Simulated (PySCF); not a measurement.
# H2ISb (SbH2I): levels of theory compared

Wanted: a comparison of 6 runs (B2PLYP/STO-3G, SVWN5/STO-3G, UPBE0/STO-3G, r2SCAN/STO-3G, BCCD(T)/STO-3G, CISD/STO-3G) of H2ISb (SbH2I). Input form: a Python script.

Program for the calculation: PySCF 2.14.0.

## Step 1: The system as given

H2ISb has 4 atoms, charge 0, and is taken as a singlet. SMILES: `[H][Sb]([H])[I]`. The start is not the relaxed shape. At this shape the atoms don't form one bonded unit as the SMILES string has it.

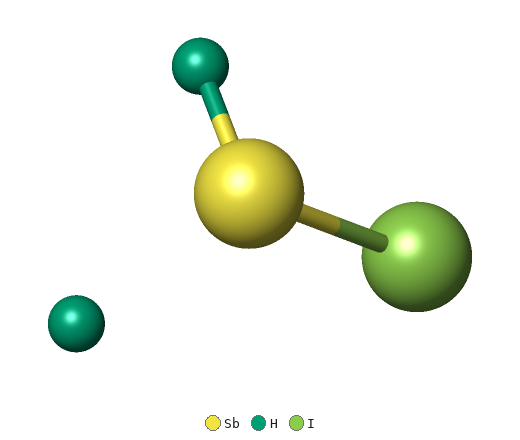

The structure, seen from a chosen angle (antimony yellow, hydrogen teal, iodine green).

## Step 2: The energy at B2PLYP/STO-3G (run 1)

calc.py

```python
from pyscf import gto, dft, mp

system = gto.Mole()
system.atom = '''
Sb     0.807127    -0.768680     2.627704
H      3.410205    -0.814449     0.736542
H     -1.029693     2.619803    -0.276183
I     -1.350865    -4.425073    -0.184246
'''
system.charge = 0
system.max_memory = 1860
system.verbose = 3
system.basis = 'sto-3g'
system.unit = 'bohr'
system.build()

ks = dft.RKS(system)
ks.xc = '0.53*HF + 0.47*B88, 0.73*LYP'
ks.conv_tol = 1e-10
ks.grids.level = 5
ks.kernel()
if not ks.converged:
    ks = ks.newton().run(ks.mo_coeff, ks.mo_occ)

pt = mp.MP2(ks, frozen=36).run()
energy = ks.e_tot + 0.27 * pt.e_corr
print('PT2 part  %.8f' % (0.27 * pt.e_corr))
print('E = %.10f Eh' % energy)
```

The run is started by

```console
$ OMP_NUM_THREADS=1 python calc.py
```

Standard output:

```text
converged SCF energy = -13106.3707241598
E(RMP2) = -13106.4600985773  E_corr = -0.0893744175143532
E(SCS-RMP2) = -13106.4759455915  E_corr = -0.105221431708275
PT2 part  -0.02413109
E = -13106.3948552525 Eh
```

Run time: 4.2 s. Hardware: 1 thread of Arm Neoverse V1, shared host; peak memory 0.3 GiB.

## Step 3: A single-point energy at SVWN5/STO-3G (run 2)

job.py

```python
from pyscf import gto, dft

mol = gto.M(
    atom='''
Sb       0.427113      -0.406768       1.390521
H        1.804603      -0.430988       0.389761
H       -0.544890       1.386340      -0.146150
I       -0.714847      -2.341648      -0.097499
''',
    spin=0,
    verbose=4,
    max_memory=1860,
    charge=0,
    basis='sto-3g',
)

mf = dft.RKS(mol)
mf.xc = 'svwn'
mf.grids.level = 5
mf.conv_tol = 1e-10
mf.kernel()
if not mf.converged:
    mf = mf.newton().run(mf.mo_coeff, mf.mo_occ)

e_tot = mf.e_tot
print(f'total energy: {e_tot:.8f} hartree')
```

The run is started by

```console
$ OMP_NUM_THREADS=1 python job.py
```

Standard output:

```text
PySCF version 2.14.0

[... 88 lines left out ...]
converged SCF energy = -13095.3814890262
total energy: -13095.38148903 hartree
```

Wall time 4.2 s (1 thread of Arm Neoverse V1, shared host); peak memory 0.18 GiB.

Runs 3 to 5 aren't shown in full; the table further down has their settings and results.

## Step 4: A single-point energy at CISD/STO-3G (run 6)

input.xyz

```xyz
4

Sb     0.427113    -0.406768     1.390521
H      1.804603    -0.430988     0.389761
H     -0.544890     1.386340    -0.146150
I     -0.714847    -2.341648    -0.097499
```

input.py

```python
from pyscf import gto, ci

molecule = gto.Mole()
molecule.atom = 'input.xyz'
molecule.max_memory = 1860
molecule.verbose = 3
molecule.basis = 'sto-3g'
molecule.spin = 0
molecule.build()

mf = molecule.RHF()
mf.conv_tol = 1e-10
mf.kernel()
if not mf.converged:
    mf = mf.newton().run(mf.mo_coeff, mf.mo_occ)

cisd = ci.CISD(mf, frozen=36)
cisd.kernel()
energy = cisd.e_tot
print('E = %.10f Eh' % energy)
```

The run is started by

```console
$ OMP_NUM_THREADS=1 python input.py
```

Standard output:

```text
converged SCF energy = -13103.1090414363
E(RCISD) = -13103.20861731336  E_corr = -0.09957587700910302
E = -13103.2086173134 Eh
```

Run time: 1.6 s. Hardware: 1 thread of Arm Neoverse V1, shared host; peak memory 0.13 GiB.

## Step 5: Overview of the runs

```
run           level  frozen core orbitals  follow instability  integration grid    energy (Eh)  dipole moment (D) of the reference  HOMO energy (eV)  LUMO energy (eV)  wall time
  1   B2PLYP/STO-3G                    36                   –                 5  -13106.394855                                1.87             -5.19              1.34      4.2 s
  2    SVWN5/STO-3G                     –                   –                 5  -13095.381489                                1.71             -3.49             -0.60      4.2 s
  3    UPBE0/STO-3G                     –                 yes                 5  -13106.832084                                1.77             -4.30             -0.16       42 s
  4   r2SCAN/STO-3G                     –                   –                 5  -13107.766461                                1.62             -3.74             -0.60      9.3 s
  5  BCCD(T)/STO-3G                    36                   –                 –  -13103.216230                                   –                 –                 –      2.3 s
  6     CISD/STO-3G                    36                   –                 –  -13103.208617                                2.11             -6.44              3.53      1.6 s
```

## Step 6: Outcome

```
                                           quantity            value
                                run 6: total energy  -13103.20862 Eh
        run 6: dipole moment (Hartree–Fock density)           2.11 D
         run 6: HOMO energy (Hartree–Fock orbitals)         -6.44 eV
         run 6: LUMO energy (Hartree–Fock orbitals)          3.53 eV
       run 6: HOMO–LUMO gap (Hartree–Fock orbitals)          9.96 eV
run 6: correlation energy (36 core orbitals frozen)        -99.6 mEh
```

In words: Among the runs that give it from their own density at one geometry, the dipole moment runs from 1.62 D (r2SCAN/STO-3G) to 1.87 D (B2PLYP/STO-3G). A double hybrid's value is that of its SCF part. Among the runs that give it from their own density at one geometry, the HOMO–LUMO gap runs from 2.89 eV (SVWN5/STO-3G) to 6.54 eV (B2PLYP/STO-3G). Totals of different functionals can't be ranked against each other. Spin contamination: run 3 ⟨S²⟩ = 0.31. All runs together took 64 s, the longest 42 s.
